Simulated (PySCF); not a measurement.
# Single-point calculation, with input and output: NSF$_{3}$ (part 2 of 2)

NSF$_{3}$, SMILES N#S(F)(F)F; NEVPT2/6-31+G*, RHF, in an applied electric field (PySCF 2.14.0). The geometry comes from this level: PBE0-D4/def2-TZVP.

Geometry of the input (Å):
```
N  -0.3496  -0.0042  1.5914
S  -0.0473  -0.0006  0.2155
F  1.0234  -0.9393  -0.4090
F  -1.1086  -0.3176  -0.8757
F  0.4822  1.2616  -0.5222
```

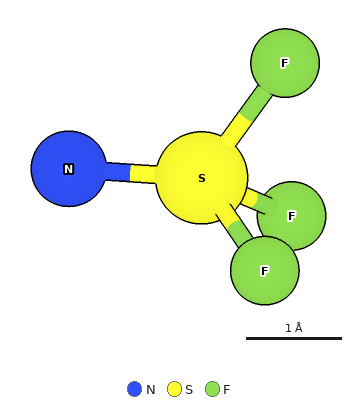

Figure 1. The structure as given in the input (ball-and-stick view, seen at a tilt).

Output, continued:
```
4 F 3dz^2       -0.00149
4 F 3dxz        -0.00148
4 F 3dx2-y2     -0.00152
<CAS-nat-orb|mo-hf>  23     24       0.97915535
<CAS-nat-orb|mo-hf>  24     21      -0.55552095
<CAS-nat-orb|mo-hf>  24     22       0.68884885
<CAS-nat-orb|mo-hf>  25     14      -0.75621396
<CAS-nat-orb|mo-hf>  25     17       0.44196126
<CAS-nat-orb|mo-hf>  26     55       0.64855927
<CAS-nat-orb|mo-hf>  26     94      -0.42723480
<CAS-nat-orb|mo-hf>  27     26       0.99914743
<CAS-nat-orb|mo-hf>  28     27      -0.96819671
CASSCF energy = -750.115602239290
CASCI E = -750.115602239290  E(CI) = -69.4365685127517  S^2 = 0.0000000

******** <class 'pyscf.mrpt.nevpt2.NEVPT'> ********
NEVPT2 (3e+3e, 6o), ncore = 22, nvir = 66
root = 0

WARN: Active orbitals [0] (occs = [2.]) are canonicalized with core orbitals

WARN: Active orbitals [4 5] (occs = [6.18411675e-07 4.37700992e-07]) are canonicalized with external orbitals

Natural occ [2.00000000e+00 1.99999897e+00 1.99999846e+00 1.51513758e-06
 6.18411675e-07 4.37700992e-07]
Natural orbital (expansion on meta-Lowdin AOs) in CAS space
               #1        #2        #3        #4        #5
0 N 1s           0.00010  -0.00068   0.02187   0.00027   0.00074
0 N 2s           0.02113  -0.03409  -0.07552   0.00627  -0.00526
0 N 3s           0.00205  -0.00544  -0.02049   0.11258   0.08847
0 N 4s          -0.00120   0.00352   0.00989  -0.17067   0.14709
0 N 2px          0.65881  -0.05392   0.08388   0.01136  -0.00957
0 N 2py          0.43318   0.12105  -0.03963  -0.00500   0.00008
0 N 2pz          0.17108  -0.04803  -0.11199   0.00791   0.10537
0 N 3px          0.03365  -0.00448   0.00427   0.03130   0.00166
0 N 3py          0.02202   0.00933  -0.00251  -0.00653   0.00011
0 N 3pz          0.00776  -0.00374  -0.00624  -0.02365   0.02381
0 N 4px         -0.02957   0.00204   0.00207  -0.03318   0.00069
0 N 4py         -0.01910  -0.00190   0.00099   0.00529  -0.00134
0 N 4pz         -0.00530  -0.00604  -0.01944   0.04134  -0.03994
0 N 3dxy         0.00991   0.00141  -0.00021  -0.00211  -0.00045
0 N 3dyz        -0.04089  -0.00995   0.00327   0.00642  -0.00004
0 N 3dz^2       -0.02515   0.00386   0.00673   0.00116  -0.01543
0 N 3dxz        -0.05836   0.00396  -0.00784  -0.01207   0.00513
0 N 3dx2-y2      0.01864  -0.00083   0.00160   0.00242  -0.00113
1 S 1s          -0.00000   0.00267  -0.01267  -0.00018   0.00011
1 S 2s           0.00006   0.00812  -0.04240   0.00088  -0.00122
1 S 3s          -0.00381  -0.05154  -0.12775   0.02278   0.26266
1 S 4s          -0.00133   0.01146   0.03124   0.50196   0.31161
1 S 5s          -0.00021  -0.00220  -0.00633  -0.18578   0.57764
1 S 2px         -0.00166  -0.01589  -0.04019   0.00001  -0.00009
1 S 2py         -0.00116   0.06553  -0.02091  -0.00016  -0.00000
1 S 2pz         -0.00082   0.09581   0.17884   0.00017   0.00070
1 S 3px          0.35065  -0.03215  -0.01404  -0.00789   0.01395
1 S 3py          0.22719   0.04681  -0.02384   0.01152  -0.00043
1 S 3pz          0.06347   0.06107   0.23499  -0.03725  -0.15313
1 S 4px          0.00399   0.00269   0.01037   0.02056   0.01085
1 S 4py          0.00315   0.00038   0.00103  -0.04669  -0.00726
1 S 4pz          0.00417  -0.01635  -0.05380  -0.33615  -0.29216
1 S 5px         -0.00663  -0.00323  -0.00148   0.04935   0.03573
1 S 5py         -0.00455   0.00500  -0.00198  -0.06133  -0.00881
1 S 5pz         -0.00200   0.00271   0.01137   0.39011  -0.41554
1 S 3dxy        -0.01318   0.00560   0.00047   0.01627  -0.00040
1 S 3dyz         0.08362   0.00278   0.00017   0.00237   0.00025
1 S 3dz^2        0.05104  -0.00960  -0.02764  -0.00746  -0.04541
1 S 3dxz         0.12681   0.00313   0.01604   0.01587   0.01947
1 S 3dx2-y2      0.00521  -0.00210   0.00120   0.00783  -0.00270
2 F 1s          -0.00001  -0.02443   0.04575  -0.00051   0.00038
2 F 2s          -0.02166   0.03276   0.30079   0.00656  -0.05327
2 F 3s          -0.01153   0.00949   0.02158  -0.25171   0.03782
2 F 4s           0.00222   0.00334   0.00595   0.00078   0.14964
2 F 2px         -0.06102  -0.05637   0.31450  -0.00152   0.07407
2 F 2py         -0.07549  -0.62339  -0.10681   0.00317  -0.06451
2 F 2pz         -0.06406   0.38424   0.02691   0.00767  -0.03647
2 F 3px         -0.01944  -0.00711  -0.01004   0.15391   0.03340
2 F 3py         -0.02170   0.00538   0.01292  -0.08882  -0.03022
2 F 3pz         -0.00457  -0.00511  -0.01650   0.02622  -0.06142
2 F 4px          0.00074   0.00238  -0.01063   0.01286   0.02902
2 F 4py          0.01006   0.02563   0.00412   0.06002  -0.02711
2 F 4pz          0.00687  -0.01937  -0.01023  -0.03908  -0.07612
2 F 3dxy         0.00112   0.01956   0.01497   0.01074   0.01246
2 F 3dyz         0.00076  -0.00152   0.00009   0.01588  -0.00230
2 F 3dz^2        0.00300   0.01302   0.00919   0.02473   0.00268
2 F 3dxz         0.00659  -0.00847   0.00338  -0.01691   0.00323
2 F 3dx2-y2      0.01110   0.01398  -0.00524  -0.00162  -0.00094
3 F 1s          -0.00023   0.09686   0.02073  -0.00059   0.00042
3 F 2s           0.06472   0.10124   0.27483   0.00268  -0.06005
3 F 3s           0.05043   0.00796   0.02719  -0.33468   0.03939
3 F 4s          -0.01304   0.00215   0.00622   0.05201   0.17174
3 F 2px          0.08194  -0.04690  -0.44589  -0.00142  -0.07850
3 F 2py         -0.00266   0.12109  -0.17160  -0.00141  -0.02368
3 F 2pz          0.23684  -0.10112   0.04892   0.00408  -0.07418
3 F 3px          0.00458   0.00670   0.02033  -0.18817  -0.03991
3 F 3py         -0.00819  -0.00198   0.00659  -0.04780  -0.01223
3 F 3pz          0.00857  -0.00237  -0.00817  -0.10645  -0.09177
3 F 4px         -0.02501   0.00186   0.01877  -0.00088  -0.02698
3 F 4py         -0.00498  -0.00452   0.00656   0.01690  -0.00933
3 F 4pz         -0.03351   0.00109  -0.01325  -0.04119  -0.09456
3 F 3dxy         0.00154   0.00118  -0.01017  -0.00865  -0.00564
3 F 3dyz         0.00545   0.00206  -0.00498  -0.00329  -0.00286
3 F 3dz^2       -0.00084  -0.00166   0.00954   0.01961  -0.00174
3 F 3dxz         0.01868  -0.00434  -0.01304  -0.00379  -0.00884
3 F 3dx2-y2      0.00970  -0.00285  -0.01505  -0.01035  -0.00934
4 F 1s           0.00009  -0.01827   0.04391  -0.00054   0.00039
4 F 2s          -0.06262   0.14284   0.25276   0.00181  -0.05470
4 F 3s          -0.04152   0.00653   0.02428  -0.25762   0.03868
4 F 4s           0.00929   0.00109   0.00709   0.03355   0.15355
4 F 2px         -0.01668   0.51186  -0.04128   0.00262   0.03764
4 F 2py          0.08964  -0.24763   0.50097   0.00366   0.08839
4 F 2pz         -0.17752  -0.13966   0.15051   0.00671  -0.04508
4 F 3px         -0.01696   0.00299  -0.00558   0.08383   0.01585
4 F 3py          0.00961  -0.00495  -0.01820   0.20601   0.04302
4 F 3pz         -0.00783  -0.00349  -0.01463   0.03295  -0.06554
4 F 4px         -0.00566  -0.01975   0.00347   0.00631   0.01345
4 F 4py         -0.02482   0.01094  -0.02000   0.02892   0.03414
4 F 4pz          0.02171   0.00319  -0.01599   0.03629  -0.07894
4 F 3dxy         0.00016  -0.01076  -0.00964  -0.01161  -0.00805
4 F 3dyz         0.01083  -0.00123   0.00504  -0.01710   0.00481
4 F 3dz^2        0.00703  -0.00136   0.01349   0.02518   0.00178
4 F 3dxz         0.00585   0.00950  -0.00122  -0.00675   0.00273
4 F 3dx2-y2      0.01079  -0.01302   0.02097   0.00858   0.00912
               #6
0 N 1s           0.00044
0 N 2s          -0.03295
0 N 3s          -0.00959
0 N 4s           0.06274
0 N 2px          0.07419
0 N 2py         -0.04828
0 N 2pz          0.05437
0 N 3px          0.03139
0 N 3py         -0.01776
0 N 3pz         -0.02407
0 N 4px         -0.11496
0 N 4py          0.06267
0 N 4pz         -0.00421
0 N 3dxy        -0.00534
0 N 3dyz         0.00354
0 N 3dz^2       -0.01827
0 N 3dxz        -0.00155
0 N 3dx2-y2     -0.00023
1 S 1s           0.00005
1 S 2s          -0.00032
1 S 3s           0.07082
1 S 4s           0.09423
1 S 5s           0.12964
1 S 2px          0.00050
1 S 2py         -0.00030
1 S 2pz          0.00016
1 S 3px         -0.16153
1 S 3py          0.09020
1 S 3pz          0.01225
1 S 4px         -0.49019
1 S 4py          0.26697
1 S 4pz          0.10850
1 S 5px         -0.55681
1 S 5py          0.29837
1 S 5pz          0.16760
1 S 3dxy        -0.00067
1 S 3dyz        -0.00720
1 S 3dz^2       -0.00761
1 S 3dxz         0.01655
1 S 3dx2-y2     -0.00380
2 F 1s          -0.00023
2 F 2s           0.03149
2 F 3s          -0.00553
2 F 4s          -0.11255
2 F 2px         -0.00937
2 F 2py          0.01084
2 F 2pz          0.01018
2 F 3px         -0.08373
2 F 3py          0.02985
2 F 3pz          0.07833
2 F 4px         -0.09083
2 F 4py          0.02874
2 F 4pz          0.05625
2 F 3dxy        -0.01056
2 F 3dyz         0.00608
2 F 3dz^2       -0.00348
2 F 3dxz        -0.00866
2 F 3dx2-y2     -0.00021
3 F 1s           0.00018
3 F 2s          -0.02974
3 F 3s           0.01658
3 F 4s           0.10057
3 F 2px         -0.02646
3 F 2py         -0.01442
3 F 2pz         -0.03221
3 F 3px         -0.13315
3 F 3py          0.06600
3 F 3pz          0.00900
3 F 4px         -0.12506
3 F 4py          0.08371
3 F 4pz          0.03334
3 F 3dxy        -0.00818
3 F 3dyz        -0.00200
3 F 3dz^2       -0.00252
3 F 3dxz        -0.00351
3 F 3dx2-y2     -0.00174
4 F 1s           0.00007
4 F 2s          -0.01244
4 F 3s           0.00842
4 F 4s           0.03918
4 F 2px          0.01725
4 F 2py          0.01830
4 F 2pz         -0.01156
4 F 3px         -0.11208
4 F 3py          0.08036
4 F 3pz          0.03060
4 F 4px         -0.13857
4 F 4py          0.07750
4 F 4pz          0.03456
4 F 3dxy        -0.00824
4 F 3dyz        -0.00175
4 F 3dz^2       -0.00149
4 F 3dxz        -0.00148
4 F 3dx2-y2     -0.00152
<CAS-nat-orb|mo-hf>  23     24       0.97915535
<CAS-nat-orb|mo-hf>  24     21      -0.55552095
<CAS-nat-orb|mo-hf>  24     22       0.68884884
<CAS-nat-orb|mo-hf>  25     14      -0.75621396
<CAS-nat-orb|mo-hf>  25     17       0.44196126
<CAS-nat-orb|mo-hf>  26     55       0.64855927
<CAS-nat-orb|mo-hf>  26     94      -0.42723480
<CAS-nat-orb|mo-hf>  27     26       0.99914743
<CAS-nat-orb|mo-hf>  28     27      -0.96819654
Using density fitting integrals for NEVPT2
Sr    (-1)',   E = -0.00063656616153
Si    (+1)',   E = -0.00004781573271
Sijrs (0)  ,   E = -0.52786008261030
Sijr  (+1) ,   E = -0.01600137532258
Srsi  (-1) ,   E = -0.25881440968108
Srs   (-2) ,   E = -0.03523647911873
Sij   (+2) ,   E = -0.00020581225253
Sir   (0)' ,   E = -0.00678991434262
Nevpt2 Energy = -0.845592455222070
E = -750.9611946945 Eh
**** SCF Summaries ****
Total Energy =                        -750.115595658374104
Nuclear Repulsion Energy =             284.226729033697495
One-electron Energy =                -1602.940364034079266
Two-electron Energy =                  568.598039341965091
Two-electron Coulomb Energy =          630.472852835573349
DFT Exchange-Correlation Energy =      -61.874813493608258
HOMO-LUMO gap [eV] =                    13.906016496615885
**** MO energy ****
MO #1   energy= -92.3279576909769  occ= 2
MO #2   energy= -26.4242864802963  occ= 2
MO #3   energy= -26.4216615929196  occ= 2
MO #4   energy= -26.4208254570426  occ= 2
MO #5   energy= -15.6133841388887  occ= 2
MO #6   energy= -9.29370529486283  occ= 2
MO #7   energy= -6.97928771719399  occ= 2
MO #8   energy= -6.97923469207137  occ= 2
MO #9   energy= -6.97815136970103  occ= 2
MO #10  energy= -1.80112343385858  occ= 2
MO #11  energy= -1.7132810637802   occ= 2
MO #12  energy= -1.71077369399085  occ= 2
MO #13  energy= -1.29128890786469  occ= 2
MO #14  energy= -1.00985640127556  occ= 2
MO #15  energy= -0.8882781924116   occ= 2
MO #16  energy= -0.886954169763712 occ= 2
MO #17  energy= -0.818548289239082 occ= 2
MO #18  energy= -0.795378168120878 occ= 2
MO #19  energy= -0.795165218200829 occ= 2
MO #20  energy= -0.737171206474459 occ= 2
MO #21  energy= -0.735604662822069 occ= 2
MO #22  energy= -0.729921096158141 occ= 2
MO #23  energy= -0.571724535910206 occ= 2
MO #24  energy= -0.474422593678501 occ= 2
MO #25  energy= -0.474162590632969 occ= 2
MO #26  energy= 0.0368746110095381 occ= 0
MO #27  energy= 0.0934413236776915 occ= 0
MO #28  energy= 0.0943499041100455 occ= 0
MO #29  energy= 0.102444317532972  occ= 0
MO #30  energy= 0.167604066810105  occ= 0
MO #31  energy= 0.18955285893566   occ= 0
MO #32  energy= 0.190080214302466  occ= 0
MO #33  energy= 0.2537088821386    occ= 0
MO #34  energy= 0.276649396921881  occ= 0
MO #35  energy= 0.278156302745091  occ= 0
MO #36  energy= 0.285866009637754  occ= 0
MO #37  energy= 0.29643136988898   occ= 0
MO #38  energy= 0.297838002142863  occ= 0
MO #39  energy= 0.350639236658559  occ= 0
MO #40  energy= 0.352618423369401  occ= 0
MO #41  energy= 0.354200535410021  occ= 0
MO #42  energy= 0.393573617981353  occ= 0
MO #43  energy= 0.394645417723514  occ= 0
MO #44  energy= 0.403743490239811  occ= 0
MO #45  energy= 0.404456087231497  occ= 0
MO #46  energy= 0.426612896816592  occ= 0
MO #47  energy= 0.446954148218305  occ= 0
MO #48  energy= 0.49860558994787   occ= 0
MO #49  energy= 0.500700407918351  occ= 0
MO #50  energy= 0.669233772712112  occ= 0
MO #51  energy= 0.669948917492103  occ= 0
MO #52  energy= 0.801581087435297  occ= 0
MO #53  energy= 0.828589801241331  occ= 0
MO #54  energy= 0.828625047454542  occ= 0
MO #55  energy= 0.946535299405546  occ= 0
MO #56  energy= 1.15910475843672   occ= 0
MO #57  energy= 1.16070214916503   occ= 0
MO #58  energy= 1.16100229981658   occ= 0
MO #59  energy= 1.25676350392861   occ= 0
MO #60  energy= 1.25715799000238   occ= 0
MO #61  energy= 1.50793197069834   occ= 0
MO #62  energy= 1.63414811623223   occ= 0
MO #63  energy= 1.68342778434848   occ= 0
MO #64  energy= 1.68364489128556   occ= 0
MO #65  energy= 1.78506285333988   occ= 0
MO #66  energy= 1.7885012282921    occ= 0
MO #67  energy= 1.8274640434039    occ= 0
MO #68  energy= 1.87156823570784   occ= 0
MO #69  energy= 1.91211888426782   occ= 0
MO #70  energy= 1.91308350326511   occ= 0
MO #71  energy= 1.91910973073155   occ= 0
MO #72  energy= 1.99082527459849   occ= 0
MO #73  energy= 1.99111968313666   occ= 0
MO #74  energy= 2.00181817073293   occ= 0
MO #75  energy= 2.02157139848993   occ= 0
MO #76  energy= 2.02539626828818   occ= 0
MO #77  energy= 2.02577079423585   occ= 0
MO #78  energy= 2.05047765380285   occ= 0
MO #79  energy= 2.05283353971191   occ= 0
MO #80  energy= 2.19981930780301   occ= 0
MO #81  energy= 2.20016429451375   occ= 0
MO #82  energy= 2.20337404663267   occ= 0
MO #83  energy= 2.30681919855009   occ= 0
MO #84  energy= 2.30755185857501   occ= 0
MO #85  energy= 2.31551606356781   occ= 0
MO #86  energy= 2.31632825236587   occ= 0
MO #87  energy= 2.39974750294993   occ= 0
MO #88  energy= 2.53271533018433   occ= 0
MO #89  energy= 2.53351295174305   occ= 0
MO #90  energy= 2.70475185484372   occ= 0
MO #91  energy= 2.99049566769038   occ= 0
MO #92  energy= 3.19787338632475   occ= 0
MO #93  energy= 3.19997361995631   occ= 0
MO #94  energy= 3.22794418840239   occ= 0
 ** Mulliken pop on meta-lowdin orthogonal AOs  **
 ** Mulliken pop  **
pop of  0 N 1s            1.99998
pop of  0 N 2s            1.70446
pop of  0 N 3s            0.01575
pop of  0 N 4s            0.00080
pop of  0 N 2px           1.33495
pop of  0 N 2py           1.33784
pop of  0 N 2pz           1.24312
pop of  0 N 3px           0.00550
pop of  0 N 3py           0.00575
pop of  0 N 3pz           0.00149
pop of  0 N 4px           0.00366
pop of  0 N 4py           0.00371
pop of  0 N 4pz           0.00180
pop of  0 N 3dxy          0.00039
pop of  0 N 3dyz          0.01229
pop of  0 N 3dz^2         0.01158
pop of  0 N 3dxz          0.01171
pop of  0 N 3dx2-y2       0.00088
pop of  1 S 1s            2.00000
pop of  1 S 2s            1.99997
pop of  1 S 3s            1.01281
pop of  1 S 4s            0.01759
pop of  1 S 5s            0.00070
pop of  1 S 2px           1.99997
pop of  1 S 2py           1.99997
pop of  1 S 2pz           1.99996
pop of  1 S 3px           0.89983
pop of  1 S 3py           0.90543
pop of  1 S 3pz           0.79624
pop of  1 S 4px           0.01636
pop of  1 S 4py           0.01583
pop of  1 S 4pz           0.02718
pop of  1 S 5px           0.00380
pop of  1 S 5py           0.00378
pop of  1 S 5pz           0.00423
pop of  1 S 3dxy          0.02618
pop of  1 S 3dyz          0.05847
pop of  1 S 3dz^2         0.02625
pop of  1 S 3dxz          0.06124
pop of  1 S 3dx2-y2       0.01708
pop of  2 F 1s            2.00000
pop of  2 F 2s            1.89482
pop of  2 F 3s            0.00935
pop of  2 F 4s            0.00217
pop of  2 F 2px           1.78722
pop of  2 F 2py           1.82433
pop of  2 F 2pz           1.90552
pop of  2 F 3px           0.00269
pop of  2 F 3py           0.00285
pop of  2 F 3pz           0.00365
pop of  2 F 4px           0.00607
pop of  2 F 4py           0.00561
pop of  2 F 4pz           0.00529
pop of  2 F 3dxy          0.00598
pop of  2 F 3dyz          0.00281
pop of  2 F 3dz^2         0.00228
pop of  2 F 3dxz          0.00336
pop of  2 F 3dx2-y2       0.00360
pop of  3 F 1s            2.00000
pop of  3 F 2s            1.89464
pop of  3 F 3s            0.00914
pop of  3 F 4s            0.00223
pop of  3 F 2px           1.79085
pop of  3 F 2py           1.93824
pop of  3 F 2pz           1.79577
pop of  3 F 3px           0.00222
pop of  3 F 3py           0.00384
pop of  3 F 3pz           0.00300
pop of  3 F 4px           0.00569
pop of  3 F 4py           0.00476
pop of  3 F 4pz           0.00649
pop of  3 F 3dxy          0.00261
pop of  3 F 3dyz          0.00217
pop of  3 F 3dz^2         0.00300
pop of  3 F 3dxz          0.00701
pop of  3 F 3dx2-y2       0.00289
pop of  4 F 1s            2.00000
pop of  4 F 2s            1.89478
pop of  4 F 3s            0.00930
pop of  4 F 4s            0.00218
pop of  4 F 2px           1.91241
pop of  4 F 2py           1.72218
pop of  4 F 2pz           1.88438
pop of  4 F 3px           0.00374
pop of  4 F 3py           0.00188
pop of  4 F 3pz           0.00354
pop of  4 F 4px           0.00505
pop of  4 F 4py           0.00638
pop of  4 F 4pz           0.00553
pop of  4 F 3dxy          0.00442
pop of  4 F 3dyz          0.00541
pop of  4 F 3dz^2         0.00224
pop of  4 F 3dxz          0.00154
pop of  4 F 3dx2-y2       0.00434
 ** Mulliken atomic charges  **
charge of    0N =     -0.69565
charge of    1S =      2.10713
charge of    2F =     -0.46762
charge of    3F =     -0.47455
charge of    4F =     -0.46930
Dipole moment(X, Y, Z, Debye):  0.40604,  0.00479, -1.25309
```

Results in brief:

- outcome: converged
- total energy: −750.961195 hartree
- SCF energy: −750.115596 hartree
- correlation energy: −0.845599 hartree
- basis functions: 94
- HOMO of the SCF reference: −12.90 eV
- LUMO of the SCF reference: 1.00 eV
- hardware: 1 thread of Arm Neoverse V1, 24 GiB of memory available, shared host
- wall time: 33 s
- peak memory: 0.21 GiB

Notes:

Settings noted for this run: tied set to false; basis set to 6-31+G* (from ma-def2-SVP); field set to 0.01; solver set to ADIIS (from DIIS).
